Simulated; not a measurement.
**Molecular dynamics of GeH3OF3 (part 1 of 3)**

The run: molecular dynamics of GeH3OF3. Method and program: RKS PBE0-D4/def2-SVP.

It belongs to a series of runs on one base structure; here: dynamics from the highest image of the converged band. Figures and captions count atoms from 1; the log counts them from 0 in places.

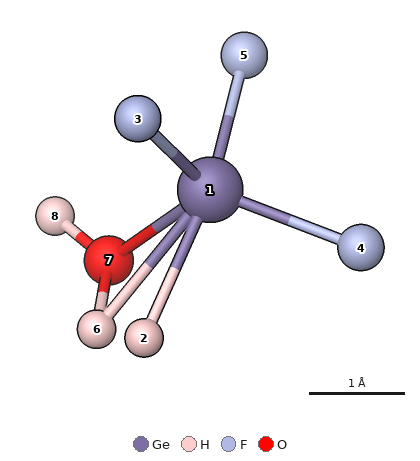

**Figure 1.** The structure as given in the input (ball-and-stick view, seen at a tilt; atoms are numbered from 1 in the order of the input). Sticks mark near contacts. Bond lengths as drawn: F–Ge 1.72 to 1.73 Å, Ge–H 1.78 to 1.94 Å, Ge–O 1.89 Å and H–O 0.97 to 1.21 Å.

### Summary

```tsv
quantity	value
outcome	finished
mean temperature over the second half	1737 K
trajectory	200 steps, 100 fs
ensemble	nve
temperature in the input	100.0 K
time step	0.5 fs
potential energy (last step)	−66735.0456 eV
mean-field energy (last step)	−66734.9582 eV
largest force (length of the vector) (last step)	1.353 eV/Å
hardware	2 threads of Arm Neoverse V2, 24 GiB of memory available, shared host
wall time	7 min (CPU time 14 min)
peak memory	0.23 GiB
```

### Notes

So short a trajectory is not equilibrated.

### The input
```yaml
crystal:
  periodic: [false, false, false]
  atoms:
    - { symbol: Ge, position_ang: [-0.480031, 0.312487, -0.237806] }
    - { symbol: H, position_ang: [-0.448871, -1.458459, -0.033354] }
    - { symbol: F, position_ang: [-0.504609, 0.086123, -1.942448] }
    - { symbol: F, position_ang: [-2.001011, 0.394507, 0.554728] }
    - { symbol: F, position_ang: [-0.028149, 1.978617, -0.197832] }
    - { symbol: H, position_ang: [0.490272, -1.24336, 0.388626] }
    - { symbol: O, position_ang: [1.040678, -0.228046, 0.743798] }
    - { symbol: H, position_ang: [1.931621, 0.15803, 0.724389] }
basis:
  gaussian: { orbitals: def2-SVP }
hamiltonian:
  xc: pbe0
  dispersion: d4
md:
  timestep: 0.5
  n_steps: 200
  ensemble: nve
  temperature: 100.0
  initial_velocities: maxwell_boltzmann
  seed: 2352
```

Run as:
```bash
dft run input.yaml --threads 2 --pin off --max-ram 3072MiB --backend cpu --events-out ev --progress --plain --runs-dir out
```

### Log
```
Engine: dft, aarch64-unknown-linux-gnu
Functional definition: PBE0
  parameter a = 0.25
  parameter kappa = 0.804
  parameter beta = 0.06672455060314922
  exchange = (1 - a)*pbe_x(kappa = kappa, mu = beta*pi^2/3) + a*exact_x
  correlation = pbe_c(beta = beta)
1057 factors; integrals over basis functions are off by at most 4.5e-4 eV
mean field evaluation 1: about -66727.3499 eV, gradient 6.4e1 eV
mean field evaluation 2: about -66718.6113 eV, gradient 9.9e1 eV
mean field evaluation 4: about -66733.6141 eV, gradient 3.3e0 eV
mean field evaluation 8: about -66733.6496 eV, gradient 5.3e-2 eV
mean field -66733.64955748 eV, -2452.4163875450 hartree, gradient 7.6e-5 eV, S^2 0.000000; 0 other end points of the search recorded, 0 dependent functions left out
the calculation of the forces begins
reference -66733.64957985 eV, -2452.4163883671 hartree; 35, 35 occupied and 68, 68 virtual orbitals, 1057 factors
md step     0: t =     0.00 fs  T =   100.0 K  F+E_penalty+E_count = -66733.75968534 eV  E_kin = 0.077556 eV  conserved = -66733.68212935 eV  (25 SCF iters)
these checks for a lower state are left out or cut short: starts, cluster_reference, orbital_swaps, neighbouring_geometries, increment
1057 factors; integrals over basis functions are off by at most 4.5e-4 eV
mean field evaluation 16: about -66733.6490 eV, gradient 3.2e-1 eV
mean field -66733.64924154 eV, -2452.4163759346 hartree, gradient 1.1e-5 eV, S^2 0.000000; 0 other end points of the search recorded, 0 dependent functions left out
the calculation of the forces begins
reference -66733.64926391 eV, -2452.4163767567 hartree; 35, 35 occupied and 68, 68 virtual orbitals, 1057 factors
md step     1: t =     0.50 fs  T =    99.6 K  F+E_penalty+E_count = -66733.75936508 eV  E_kin = 0.077244 eV  conserved = -66733.68212130 eV  (25 SCF iters)
[... from here on the SCF iterations and repeated set-up lines of each step are left out, up to the last step ...]
md step     2: t =     1.00 fs  T =    98.5 K  F+E_penalty+E_count = -66733.75852110 eV  E_kin = 0.076418 eV  conserved = -66733.68210318 eV  (25 SCF iters)
md step     3: t =     1.50 fs  T =    97.2 K  F+E_penalty+E_count = -66733.75743246 eV  E_kin = 0.075349 eV  conserved = -66733.68208297 eV  (25 SCF iters)
md step     4: t =     2.00 fs  T =    95.9 K  F+E_penalty+E_count = -66733.75641283 eV  E_kin = 0.074344 eV  conserved = -66733.68206871 eV  (25 SCF iters)
md step     5: t =     2.50 fs  T =    94.9 K  F+E_penalty+E_count = -66733.75568464 eV  E_kin = 0.073619 eV  conserved = -66733.68206518 eV  (25 SCF iters)
md step     6: t =     3.00 fs  T =    94.4 K  F+E_penalty+E_count = -66733.75530385 eV  E_kin = 0.073232 eV  conserved = -66733.68207209 eV  (25 SCF iters)
md step     7: t =     3.50 fs  T =    94.2 K  F+E_penalty+E_count = -66733.75516433 eV  E_kin = 0.073080 eV  conserved = -66733.68208425 eV  (25 SCF iters)
md step     8: t =     4.00 fs  T =    94.1 K  F+E_penalty+E_count = -66733.75507985 eV  E_kin = 0.072986 eV  conserved = -66733.68209352 eV  (25 SCF iters)
md step     9: t =     4.50 fs  T =    93.9 K  F+E_penalty+E_count = -66733.75491121 eV  E_kin = 0.072819 eV  conserved = -66733.68209228 eV  (25 SCF iters)
md step    10: t =     5.00 fs  T =    93.6 K  F+E_penalty+E_count = -66733.75468399 eV  E_kin = 0.072607 eV  conserved = -66733.68207715 eV  (24 SCF iters)
md step    11: t =     5.50 fs  T =    93.6 K  F+E_penalty+E_count = -66733.75463956 eV  E_kin = 0.072588 eV  conserved = -66733.68205115 eV  (25 SCF iters)
md step    12: t =     6.00 fs  T =    94.3 K  F+E_penalty+E_count = -66733.75518742 eV  E_kin = 0.073165 eV  conserved = -66733.68202258 eV  (25 SCF iters)
md step    13: t =     6.50 fs  T =    96.4 K  F+E_penalty+E_count = -66733.75677702 eV  E_kin = 0.074776 eV  conserved = -66733.68200062 eV  (24 SCF iters)
md step    14: t =     7.00 fs  T =   100.3 K  F+E_penalty+E_count = -66733.75975825 eV  E_kin = 0.077768 eV  conserved = -66733.68198977 eV  (30 SCF iters)
md step    15: t =     7.50 fs  T =   106.2 K  F+E_penalty+E_count = -66733.76431412 eV  E_kin = 0.082327 eV  conserved = -66733.68198691 eV  (31 SCF iters)
md step    16: t =     8.00 fs  T =   114.1 K  F+E_penalty+E_count = -66733.77051054 eV  E_kin = 0.088528 eV  conserved = -66733.68198299 eV  (30 SCF iters)
md step    17: t =     8.50 fs  T =   124.4 K  F+E_penalty+E_count = -66733.77843722 eV  E_kin = 0.096469 eV  conserved = -66733.68196854 eV  (31 SCF iters)
md step    18: t =     9.00 fs  T =   137.2 K  F+E_penalty+E_count = -66733.78835787 eV  E_kin = 0.106419 eV  conserved = -66733.68193924 eV  (27 SCF iters)
md step    19: t =     9.50 fs  T =   153.3 K  F+E_penalty+E_count = -66733.80078349 eV  E_kin = 0.118885 eV  conserved = -66733.68189880 eV  (30 SCF iters)
md step    20: t =    10.00 fs  T =   173.5 K  F+E_penalty+E_count = -66733.81642345 eV  E_kin = 0.134564 eV  conserved = -66733.68185899 eV  (31 SCF iters)
md step    21: t =    10.50 fs  T =   198.8 K  F+E_penalty+E_count = -66733.83601942 eV  E_kin = 0.154184 eV  conserved = -66733.68183561 eV  (31 SCF iters)
md step    22: t =    11.00 fs  T =   229.9 K  F+E_penalty+E_count = -66733.86011340 eV  E_kin = 0.178268 eV  conserved = -66733.68184521 eV  (30 SCF iters)
md step    23: t =    11.50 fs  T =   266.8 K  F+E_penalty+E_count = -66733.88881455 eV  E_kin = 0.206916 eV  conserved = -66733.68189862 eV  (29 SCF iters)
md step    24: t =    12.00 fs  T =   309.0 K  F+E_penalty+E_count = -66733.92165343 eV  E_kin = 0.239659 eV  conserved = -66733.68199451 eV  (30 SCF iters)
md step    25: t =    12.50 fs  T =   355.2 K  F+E_penalty+E_count = -66733.95762188 eV  E_kin = 0.275510 eV  conserved = -66733.68211153 eV  (29 SCF iters)
md step    26: t =    13.00 fs  T =   403.9 K  F+E_penalty+E_count = -66733.99549290 eV  E_kin = 0.313285 eV  conserved = -66733.68220807 eV  (30 SCF iters)
md step    27: t =    13.50 fs  T =   454.1 K  F+E_penalty+E_count = -66734.03440325 eV  E_kin = 0.352164 eV  conserved = -66733.68223952 eV  (29 SCF iters)
md step    28: t =    14.00 fs  T =   505.7 K  F+E_penalty+E_count = -66734.07442248 eV  E_kin = 0.392224 eV  conserved = -66733.68219850 eV  (30 SCF iters, 3 dispersion substeps)
md step    29: t =    14.50 fs  T =   560.1 K  F+E_penalty+E_count = -66734.11654199 eV  E_kin = 0.434389 eV  conserved = -66733.68215249 eV  (30 SCF iters, 3 dispersion substeps)
md step    30: t =    15.00 fs  T =   618.1 K  F+E_penalty+E_count = -66734.16162188 eV  E_kin = 0.479398 eV  conserved = -66733.68222425 eV  (30 SCF iters, 3 dispersion substeps)
md step    31: t =    15.50 fs  T =   678.4 K  F+E_penalty+E_count = -66734.20866441 eV  E_kin = 0.526174 eV  conserved = -66733.68249070 eV  (30 SCF iters, 3 dispersion substeps)
md step    32: t =    16.00 fs  T =   736.1 K  F+E_penalty+E_count = -66734.25381889 eV  E_kin = 0.570923 eV  conserved = -66733.68289615 eV  (30 SCF iters, 3 dispersion substeps)
md step    33: t =    16.50 fs  T =   784.0 K  F+E_penalty+E_count = -66734.29133611 eV  E_kin = 0.608072 eV  conserved = -66733.68326370 eV  (30 SCF iters, 3 dispersion substeps)
md step    34: t =    17.00 fs  T =   815.9 K  F+E_penalty+E_count = -66734.31617089 eV  E_kin = 0.632750 eV  conserved = -66733.68342089 eV  (30 SCF iters, 3 dispersion substeps)
md step    35: t =    17.50 fs  T =   829.3 K  F+E_penalty+E_count = -66734.32649891 eV  E_kin = 0.643194 eV  conserved = -66733.68330507 eV  (30 SCF iters, 3 dispersion substeps)
md step    36: t =    18.00 fs  T =   827.3 K  F+E_penalty+E_count = -66734.32462901 eV  E_kin = 0.641652 eV  conserved = -66733.68297659 eV  (29 SCF iters, 3 dispersion substeps)
md step    37: t =    18.50 fs  T =   816.9 K  F+E_penalty+E_count = -66734.31608648 eV  E_kin = 0.633525 eV  conserved = -66733.68256108 eV  (28 SCF iters, 3 dispersion substeps)
md step    38: t =    19.00 fs  T =   806.5 K  F+E_penalty+E_count = -66734.30768176 eV  E_kin = 0.625496 eV  conserved = -66733.68218564 eV  (29 SCF iters, 3 dispersion substeps)
md step    39: t =    19.50 fs  T =   804.0 K  F+E_penalty+E_count = -66734.30550700 eV  E_kin = 0.623562 eV  conserved = -66733.68194489 eV  (30 SCF iters, 3 dispersion substeps)
md step    40: t =    20.00 fs  T =   814.3 K  F+E_penalty+E_count = -66734.31342297 eV  E_kin = 0.631535 eV  conserved = -66733.68188811 eV  (29 SCF iters, 3 dispersion substeps)
md step    41: t =    20.50 fs  T =   838.4 K  F+E_penalty+E_count = -66734.33227169 eV  E_kin = 0.650256 eV  conserved = -66733.68201576 eV  (29 SCF iters, 3 dispersion substeps)
md step    42: t =    21.00 fs  T =   873.7 K  F+E_penalty+E_count = -66734.35989815 eV  E_kin = 0.677622 eV  conserved = -66733.68227608 eV  (30 SCF iters, 3 dispersion substeps)
md step    43: t =    21.50 fs  T =   914.8 K  F+E_penalty+E_count = -66734.39203421 eV  E_kin = 0.709470 eV  conserved = -66733.68256405 eV  (30 SCF iters, 3 dispersion substeps)
md step    44: t =    22.00 fs  T =   955.8 K  F+E_penalty+E_count = -66734.42401456 eV  E_kin = 0.741274 eV  conserved = -66733.68274008 eV  (29 SCF iters, 3 dispersion substeps)
md step    45: t =    22.50 fs  T =   993.2 K  F+E_penalty+E_count = -66734.45297370 eV  E_kin = 0.770286 eV  conserved = -66733.68268809 eV  (29 SCF iters, 3 dispersion substeps)
md step    46: t =    23.00 fs  T =  1027.9 K  F+E_penalty+E_count = -66734.47958857 eV  E_kin = 0.797181 eV  conserved = -66733.68240750 eV  (29 SCF iters, 3 dispersion substeps)
md step    47: t =    23.50 fs  T =  1064.9 K  F+E_penalty+E_count = -66734.50798486 eV  E_kin = 0.825911 eV  conserved = -66733.68207365 eV  (29 SCF iters, 3 dispersion substeps)
md step    48: t =    24.00 fs  T =  1110.2 K  F+E_penalty+E_count = -66734.54302039 eV  E_kin = 0.861059 eV  conserved = -66733.68196141 eV  (29 SCF iters, 3 dispersion substeps)
md step    49: t =    24.50 fs  T =  1165.6 K  F+E_penalty+E_count = -66734.58621321 eV  E_kin = 0.903987 eV  conserved = -66733.68222581 eV  (30 SCF iters, 3 dispersion substeps)
md step    50: t =    25.00 fs  T =  1225.9 K  F+E_penalty+E_count = -66734.63348056 eV  E_kin = 0.950731 eV  conserved = -66733.68274940 eV  (30 SCF iters, 3 dispersion substeps)
md step    51: t =    25.50 fs  T =  1281.2 K  F+E_penalty+E_count = -66734.67685763 eV  E_kin = 0.993623 eV  conserved = -66733.68323427 eV  (29 SCF iters, 3 dispersion substeps)
md step    52: t =    26.00 fs  T =  1322.2 K  F+E_penalty+E_count = -66734.70890006 eV  E_kin = 1.025463 eV  conserved = -66733.68343728 eV  (29 SCF iters, 3 dispersion substeps)
md step    53: t =    26.50 fs  T =  1344.9 K  F+E_penalty+E_count = -66734.72638203 eV  E_kin = 1.043072 eV  conserved = -66733.68330969 eV  (30 SCF iters, 3 dispersion substeps)
md step    54: t =    27.00 fs  T =  1351.5 K  F+E_penalty+E_count = -66734.73116322 eV  E_kin = 1.048200 eV  conserved = -66733.68296286 eV  (29 SCF iters, 3 dispersion substeps)
md step    55: t =    27.50 fs  T =  1348.7 K  F+E_penalty+E_count = -66734.72858313 eV  E_kin = 1.046022 eV  conserved = -66733.68256102 eV  (30 SCF iters, 3 dispersion substeps)
md step    56: t =    28.00 fs  T =  1344.4 K  F+E_penalty+E_count = -66734.72491993 eV  E_kin = 1.042677 eV  conserved = -66733.68224304 eV  (29 SCF iters, 3 dispersion substeps)
md step    57: t =    28.50 fs  T =  1344.9 K  F+E_penalty+E_count = -66734.72515262 eV  E_kin = 1.043058 eV  conserved = -66733.68209433 eV  (29 SCF iters, 3 dispersion substeps)
md step    58: t =    29.00 fs  T =  1353.1 K  F+E_penalty+E_count = -66734.73155360 eV  E_kin = 1.049410 eV  conserved = -66733.68214368 eV  (30 SCF iters, 3 dispersion substeps)
md step    59: t =    29.50 fs  T =  1367.9 K  F+E_penalty+E_count = -66734.74321601 eV  E_kin = 1.060853 eV  conserved = -66733.68236347 eV  (30 SCF iters, 3 dispersion substeps)
md step    60: t =    30.00 fs  T =  1384.6 K  F+E_penalty+E_count = -66734.75653617 eV  E_kin = 1.073871 eV  conserved = -66733.68266468 eV  (29 SCF iters, 3 dispersion substeps)
md step    61: t =    30.50 fs  T =  1397.4 K  F+E_penalty+E_count = -66734.76669809 eV  E_kin = 1.083798 eV  conserved = -66733.68290020 eV  (30 SCF iters, 3 dispersion substeps)
md step    62: t =    31.00 fs  T =  1401.7 K  F+E_penalty+E_count = -66734.77002546 eV  E_kin = 1.087119 eV  conserved = -66733.68290612 eV  (30 SCF iters, 3 dispersion substeps)
md step    63: t =    31.50 fs  T =  1397.5 K  F+E_penalty+E_count = -66734.76646358 eV  E_kin = 1.083860 eV  conserved = -66733.68260348 eV  (29 SCF iters, 3 dispersion substeps)
md step    64: t =    32.00 fs  T =  1390.6 K  F+E_penalty+E_count = -66734.76063982 eV  E_kin = 1.078531 eV  conserved = -66733.68210930 eV  (29 SCF iters, 3 dispersion substeps)
md step    65: t =    32.50 fs  T =  1390.3 K  F+E_penalty+E_count = -66734.75997325 eV  E_kin = 1.078254 eV  conserved = -66733.68171959 eV  (30 SCF iters, 3 dispersion substeps)
md step    66: t =    33.00 fs  T =  1403.6 K  F+E_penalty+E_count = -66734.77024202 eV  E_kin = 1.088544 eV  conserved = -66733.68169801 eV  (30 SCF iters, 3 dispersion substeps)
md step    67: t =    33.50 fs  T =  1430.8 K  F+E_penalty+E_count = -66734.79174724 eV  E_kin = 1.109704 eV  conserved = -66733.68204312 eV  (29 SCF iters, 3 dispersion substeps)
md step    68: t =    34.00 fs  T =  1465.8 K  F+E_penalty+E_count = -66734.81934434 eV  E_kin = 1.136842 eV  conserved = -66733.68250258 eV  (30 SCF iters, 3 dispersion substeps)
md step    69: t =    34.50 fs  T =  1500.0 K  F+E_penalty+E_count = -66734.84613217 eV  E_kin = 1.163324 eV  conserved = -66733.68280863 eV  (29 SCF iters, 3 dispersion substeps)
md step    70: t =    35.00 fs  T =  1527.5 K  F+E_penalty+E_count = -66734.86749024 eV  E_kin = 1.184635 eV  conserved = -66733.68285542 eV  (30 SCF iters, 3 dispersion substeps)
md step    71: t =    35.50 fs  T =  1547.4 K  F+E_penalty+E_count = -66734.88278415 eV  E_kin = 1.200084 eV  conserved = -66733.68270007 eV  (29 SCF iters, 3 dispersion substeps)
md step    72: t =    36.00 fs  T =  1562.9 K  F+E_penalty+E_count = -66734.89458663 eV  E_kin = 1.212116 eV  conserved = -66733.68247030 eV  (29 SCF iters, 3 dispersion substeps)
md step    73: t =    36.50 fs  T =  1578.8 K  F+E_penalty+E_count = -66734.90671535 eV  E_kin = 1.224428 eV  conserved = -66733.68228741 eV  (30 SCF iters, 3 dispersion substeps)
md step    74: t =    37.00 fs  T =  1598.9 K  F+E_penalty+E_count = -66734.92226970 eV  E_kin = 1.240033 eV  conserved = -66733.68223633 eV  (29 SCF iters, 3 dispersion substeps)
md step    75: t =    37.50 fs  T =  1624.5 K  F+E_penalty+E_count = -66734.94222360 eV  E_kin = 1.259867 eV  conserved = -66733.68235685 eV  (29 SCF iters, 3 dispersion substeps)
md step    76: t =    38.00 fs  T =  1653.1 K  F+E_penalty+E_count = -66734.96475309 eV  E_kin = 1.282112 eV  conserved = -66733.68264076 eV  (30 SCF iters, 3 dispersion substeps)
md step    77: t =    38.50 fs  T =  1679.2 K  F+E_penalty+E_count = -66734.98537429 eV  E_kin = 1.302349 eV  conserved = -66733.68302496 eV  (28 SCF iters, 3 dispersion substeps)
md step    78: t =    39.00 fs  T =  1695.0 K  F+E_penalty+E_count = -66734.99798908 eV  E_kin = 1.314601 eV  conserved = -66733.68338822 eV  (30 SCF iters, 3 dispersion substeps)
md step    79: t =    39.50 fs  T =  1693.3 K  F+E_penalty+E_count = -66734.99685498 eV  E_kin = 1.313276 eV  conserved = -66733.68357851 eV  (30 SCF iters, 3 dispersion substeps)
md step    80: t =    40.00 fs  T =  1670.6 K  F+E_penalty+E_count = -66734.97906147 eV  E_kin = 1.295615 eV  conserved = -66733.68344697 eV  (30 SCF iters, 3 dispersion substeps)
md step    81: t =    40.50 fs  T =  1629.3 K  F+E_penalty+E_count = -66734.94659488 eV  E_kin = 1.263603 eV  conserved = -66733.68299181 eV  (29 SCF iters, 3 dispersion substeps)
md step    82: t =    41.00 fs  T =  1578.2 K  F+E_penalty+E_count = -66734.90639487 eV  E_kin = 1.224014 eV  conserved = -66733.68238106 eV  (30 SCF iters, 3 dispersion substeps)
md step    83: t =    41.50 fs  T =  1529.1 K  F+E_penalty+E_count = -66734.86779998 eV  E_kin = 1.185918 eV  conserved = -66733.68188222 eV  (30 SCF iters, 3 dispersion substeps)
md step    84: t =    42.00 fs  T =  1491.6 K  F+E_penalty+E_count = -66734.83853031 eV  E_kin = 1.156847 eV  conserved = -66733.68168343 eV  (31 SCF iters, 3 dispersion substeps)
md step    85: t =    42.50 fs  T =  1470.0 K  F+E_penalty+E_count = -66734.82181903 eV  E_kin = 1.140044 eV  conserved = -66733.68177502 eV  (31 SCF iters, 3 dispersion substeps)
```
